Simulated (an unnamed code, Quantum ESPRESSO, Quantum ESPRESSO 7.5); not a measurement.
**Evanescent states of InP, zinc blende type, lattice constant set to 5.9 Å**

Wanted: the complex band structure of InP, zinc blende type, lattice constant set to 5.9 Å, as for a tunnel barrier.

Main program and level: Quantum ESPRESSO 7.5; plane-wave DFT, PBEsol, GBRV ultrasoft pseudopotentials (cross-check by the unnamed code with PAW datasets).

## 1. Set-up

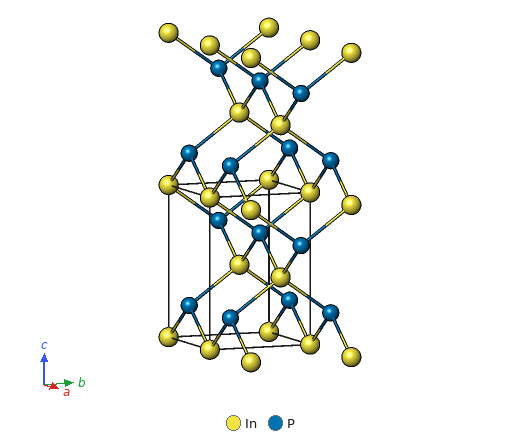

The cell as given, from the side, with the c axis up (indium yellow, phosphorus blue). 2×1×2 cells are drawn. Some periodic images of atoms are drawn too.

Coordinates:

```cif
data_structure
_symmetry_space_group_name_H-M 'P 1'
_symmetry_Int_Tables_number 1
_cell_length_a 4.1719
_cell_length_b 4.1719
_cell_length_c 5.9000
_cell_angle_alpha 90.000
_cell_angle_beta 90.000
_cell_angle_gamma 90.000
_cell_volume 102.69
loop_
_atom_site_label
_atom_site_type_symbol
_atom_site_fract_x
_atom_site_fract_y
_atom_site_fract_z
_atom_site_occupancy
In1 In 0.00000 0.00000 0.00000 1
P2 P 0.50000 0.00000 0.25000 1
In3 In 0.50000 0.50000 0.50000 1
P4 P 0.00000 0.50000 0.75000 1
```

## 2. Ground state

pwcond needs a cell whose third axis lies along the current and stands perpendicular to the other two.

scf.in reads:

```
&control
  prefix = 'scf'
  outdir = './out'
  pseudo_dir = './pseudo'
  calculation = 'scf'
  tprnfor = .true.
/
&system
  ibrav = 0
  nat = 4
  ntyp = 2
  ecutwfc = 40
  ecutrho = 200
  occupations = 'fixed'
  nbnd = 22
/
&electrons
  conv_thr = 1e-09
  mixing_beta = 0.6
  electron_maxstep = 120
/
ATOMIC_SPECIES
  In  114.8180  in_pbesol_v1.4.uspp.F.UPF
  P   30.9738  p_pbesol_v1.5.uspp.F.UPF
CELL_PARAMETERS angstrom
  4.17193000900063 0.00000000000000 0.00000000000000
  0.00000000000000 4.17193000900063 0.00000000000000
  0.00000000000000 0.00000000000000 5.90000000000000
ATOMIC_POSITIONS crystal
  In  0.000000000000 0.000000000000 0.000000000000
  P   0.500000000000 0.000000000000 0.250000000000
  In  0.500000000000 0.500000000000 0.500000000000
  P   0.000000000000 0.500000000000 0.750000000000
K_POINTS automatic
  6 6 6 0 0 0
```

Started as:

```bash
$ OMP_NUM_THREADS=1 mpirun -n 2 pw.x -nk 2 -in scf.in > scf.out
```

Log:

```text
Program PWSCF v.7.5 starts
[citation notice left out]

     Parallel version (MPI & OpenMP), running on       2 processor cores
     Number of MPI processes:                 2
     Threads/MPI process:                     1

     MPI processes distributed on     1 nodes
[...]
Current dimensions of program PWSCF are:
     Max number of different atomic species (ntypx) = 10
     Max number of k-points (npk) =  40000
     Max angular momentum in pseudopotentials (lmaxx) =  4
     Found identity + ( -0.5000 -0.5000 -0.5000) symmetry
     This is a supercell, fractional translations are disabled
     Message from routine setup:
     using ibrav=0 with symmetry is DISCOURAGED, use correct ibrav instead

     K-points division:     npool     =       2
     Subspace diagonalization in iterative solution of the eigenvalue problem:
     a serial algorithm will be used

     G-vector sticks info
     --------------------
     sticks:   dense  smooth     PW     G-vecs:    dense   smooth      PW
     Sum         989     793    241                33119    23613    3953

     Using Slab Decomposition

     bravais-lattice index     =            0
     lattice parameter (alat)  =       7.8838  a.u.
     unit-cell volume          =     692.9831 (a.u.)^3
     number of atoms/cell      =            4
     number of atomic types    =            2
     number of electrons       =        36.00
     number of Kohn-Sham states=           22
     kinetic-energy cutoff     =      40.0000  Ry
     charge density cutoff     =     200.0000  Ry
     scf convergence threshold =      1.0E-09
     mixing beta               =       0.6000
     number of iterations used =            8  plain     mixing
     Exchange-correlation= SLA  PW   PSX  PSC
                           (   1   4  10   8   0   0   0)

     celldm(1)=   7.883805  celldm(2)=   0.000000  celldm(3)=   0.000000
     celldm(4)=   0.000000  celldm(5)=   0.000000  celldm(6)=   0.000000

     crystal axes: (cart. coord. in units of alat)
               a(1) = (   1.000000   0.000000   0.000000 )
               a(2) = (   0.000000   1.000000   0.000000 )
               a(3) = (   0.000000   0.000000   1.414214 )

     reciprocal axes: (cart. coord. in units 2 pi/alat)
               b(1) = (  1.000000  0.000000  0.000000 )
               b(2) = (  0.000000  1.000000  0.000000 )
               b(3) = (  0.000000  0.000000  0.707107 )

     PseudoPot. # 1 for In read from file:
     ./pseudo/in_pbesol_v1.4.uspp.F.UPF
     Pseudo is Ultrasoft + core correction, Zval = 13.0
     Generated by new atomic code, or converted to UPF format
     Using radial grid of  889 points,  6 beta functions with:
                l(1) =   0
                l(2) =   0
                l(3) =   1
                l(4) =   1
                l(5) =   2
                l(6) =   2
     Q(r) pseudized with  6 coefficients,  rinner =    1.400   1.400   1.400
                                                       1.400   1.400

     PseudoPot. # 2 for P  read from file:
     ./pseudo/p_pbesol_v1.5.uspp.F.UPF
     Pseudo is Ultrasoft + core correction, Zval =  5.0
     Generated by new atomic code, or converted to UPF format
     Using radial grid of  903 points,  6 beta functions with:
                l(1) =   0
                l(2) =   0
                l(3) =   1
                l(4) =   1
                l(5) =   2
                l(6) =   2
     Q(r) pseudized with  8 coefficients,  rinner =    1.300   1.300   1.300
                                                       1.300   1.300

     atomic species   valence    mass     pseudopotential
     In               13.00   114.81800     In( 1.00)
     P                 5.00    30.97380     P ( 1.00)

      8 Sym. Ops. (no inversion) found

   Cartesian axes

     site n.     atom                  positions (alat units)
         1        In     tau(   1) = (   0.0000000   0.0000000   0.0000000  )
         2        P      tau(   2) = (   0.5000000   0.0000000   0.3535534  )
         3        In     tau(   3) = (   0.5000000   0.5000000   0.7071068  )
         4        P      tau(   4) = (   0.0000000   0.5000000   1.0606602  )

     number of k points=    40
                       cart. coord. in units 2pi/alat
        k(    1) = (   0.0000000   0.0000000   0.0000000), wk =   0.0092593
        k(    2) = (   0.0000000   0.0000000   0.1178511), wk =   0.0185185
        k(    3) = (   0.0000000   0.0000000   0.2357023), wk =   0.0185185
        k(    4) = (   0.0000000   0.0000000  -0.3535534), wk =   0.0092593
        k(    5) = (   0.0000000   0.1666667   0.0000000), wk =   0.0370370
        k(    6) = (   0.0000000   0.1666667   0.1178511), wk =   0.0740741
        k(    7) = (   0.0000000   0.1666667   0.2357023), wk =   0.0740741
        k(    8) = (   0.0000000   0.1666667  -0.3535534), wk =   0.0370370
        k(    9) = (   0.0000000   0.3333333   0.0000000), wk =   0.0370370
        k(   10) = (   0.0000000   0.3333333   0.1178511), wk =   0.0740741
[...]
k(   40) = (  -0.5000000  -0.5000000  -0.3535534), wk =   0.0092593

     Dense  grid:    33119 G-vectors     FFT dimensions: (  36,  36,  54)

     Smooth grid:    23613 G-vectors     FFT dimensions: (  32,  32,  45)

     Estimated max dynamical RAM per process >      94.17 MB

     Estimated total dynamical RAM >     180.26 MB

     Initial potential from superposition of free atoms

     starting charge      32.9997, renormalised to      36.0000
     Starting wfcs are   26 randomized atomic wfcs

     total cpu time spent up to now is        1.0 secs

     per-process dynamical memory:    47.6 Mb

     Self-consistent Calculation

     iteration #  1     ecut=    40.00 Ry     beta= 0.60
     Davidson diagonalization with overlap
     ethr =  1.00E-02,  avg # of iterations =  3.1

     total cpu time spent up to now is        3.0 secs

     total energy              =    -295.17964930 Ry
     estimated scf accuracy    <       5.06297492 Ry

     iteration #  2     ecut=    40.00 Ry     beta= 0.60
[...]
total energy              =    -297.13812280 Ry
     estimated scf accuracy    <       1.37760039 Ry

     iteration #  3     ecut=    40.00 Ry     beta= 0.60
[...]
total energy              =    -297.38151689 Ry
     estimated scf accuracy    <       0.01885206 Ry

     iteration #  4     ecut=    40.00 Ry     beta= 0.60
[...]
total energy              =    -297.38621144 Ry
     estimated scf accuracy    <       0.00071157 Ry

     iteration #  5     ecut=    40.00 Ry     beta= 0.60
[...]
total energy              =    -297.38633196 Ry
     estimated scf accuracy    <       0.00003119 Ry

     iteration #  6     ecut=    40.00 Ry     beta= 0.60
[...]
total energy              =    -297.38635350 Ry
     estimated scf accuracy    <       0.00000151 Ry

     iteration #  7     ecut=    40.00 Ry     beta= 0.60
[...]
total energy              =    -297.38635427 Ry
     estimated scf accuracy    <       0.00000018 Ry

     iteration #  8     ecut=    40.00 Ry     beta= 0.60
[...]
total energy              =    -297.38635428 Ry
     estimated scf accuracy    <       0.00000021 Ry

     iteration #  9     ecut=    40.00 Ry     beta= 0.60
[...]
total energy              =    -297.38635433 Ry
     estimated scf accuracy    <          1.1E-09 Ry

     iteration # 10     ecut=    40.00 Ry     beta= 0.60
[...]
End of self-consistent calculation

          k = 0.0000 0.0000 0.0000 (  2935 PWs)   bands (ev):

    -7.6583  -7.4830  -7.4830  -7.4827  -7.3876  -7.3848  -7.3848  -7.3391
    -7.3384  -7.3053  -4.7828  -2.4512   0.9021   4.3470   4.3470   6.6404
     6.6418   6.6418   7.1265   8.3088   8.8082  10.6397

          k = 0.0000 0.0000 0.1179 (  2939 PWs)   bands (ev):

    -7.6481  -7.4972  -7.4768  -7.4768  -7.3918  -7.3918  -7.3841  -7.3414
    -7.3362  -7.3077  -4.6784  -2.7299   1.2867   4.4537   4.4537   5.6368
     6.3902   6.3902   8.1119   8.3670   8.9803  10.3061

          k = 0.0000 0.0000 0.2357 (  2942 PWs)   bands (ev):

    -7.6202  -7.5337  -7.4594  -7.4594  -7.4104  -7.4104  -7.3740  -7.3494
    -7.3302  -7.3140  -4.3751  -3.3110   2.1796   4.4438   4.7642   4.7642
     5.8355   5.8355   8.5932   9.1349   9.3759   9.6539

          k = 0.0000 0.0000-0.3536 (  2950 PWs)   bands (ev):

    -7.5790  -7.5790  -7.4353  -7.4353  -7.4353  -7.4353  -7.3611  -7.3611
    -7.3222  -7.3222  -3.9011  -3.9011   3.2752   3.2752   5.2468   5.2468
     5.2468   5.2468   9.0242   9.0242   9.6228   9.6228

          k = 0.0000 0.1667 0.0000 (  2946 PWs)   bands (ev):

    -7.6449  -7.5051  -7.4762  -7.4715  -7.4020  -7.3913  -7.3752  -7.3403
    -7.3369  -7.3124  -4.5761  -2.4314   0.9675   3.7026   4.5191   4.9825
     6.1210   6.5428   8.3369   8.6819   9.8764  10.5630

          k = 0.0000 0.1667 0.1179 (  2933 PWs)   bands (ev):

    -7.6364  -7.5131  -7.4713  -7.4711  -7.4072  -7.3982  -7.3723  -7.3384
    -7.3377  -7.3131  -4.4760  -2.6689   1.2451   3.8813   4.4253   4.6182
     6.3390   6.3398   8.2733   8.7847   9.9674  10.9982

[...]
highest occupied, lowest unoccupied level (ev):     6.6418    7.1265

!    total energy              =    -297.38635433 Ry
     estimated scf accuracy    <          4.8E-10 Ry

     The total energy is the sum of the following terms:
     one-electron contribution =    -113.26379863 Ry
     hartree contribution      =      80.66301939 Ry
     xc contribution           =     -86.53090082 Ry
     ewald contribution        =    -178.25467427 Ry

     convergence has been achieved in  10 iterations

     Forces acting on atoms (cartesian axes, Ry/au):

     atom    1 type  1   force =     0.00000000    0.00000000    0.00000000
     atom    2 type  2   force =     0.00000000    0.00000000   -0.00000010
     atom    3 type  1   force =     0.00000000    0.00000000    0.00000000
     atom    4 type  2   force =     0.00000000    0.00000000    0.00000010

     Total force =     0.000000     Total SCF correction =     0.000002
     SCF correction compared to forces is large: reduce conv_thr to get better values

[...]
=------------------------------------------------------------------------------=
   JOB DONE.
=------------------------------------------------------------------------------=
```

Elapsed: 21 s, on 2 MPI ranks of Arm Neoverse V2, shared host; peak memory 0.18 GiB; 43 s of CPU time.

This step gave:

- free energy: -4046.1475 eV
- valence top, on the run's zero: 6.642 eV
- conduction bottom, on the run's zero: 7.126 eV
- gap by band count: 0.4847 eV

The run needed 10 iterations to bring the estimated error under 1e-09 Ry.

(Part 1 of 3 ends here.)

[Logs are printed without paths, hosts, clocks, repeated set-up lines and the standing remarks that a program may print on its own settings, such as how far it seeks lower states.]

[Hosts, paths, dates, database ids (printed as entryN), source tags and the programs' standing remarks are cut or masked in the printed files.]

[Maps of the electrostatic potential energy from the unnamed code leave out the sawtooth potential of an applied field or a dipole correction, so their vacuum need not be flat; planar profiles and work functions include it.]
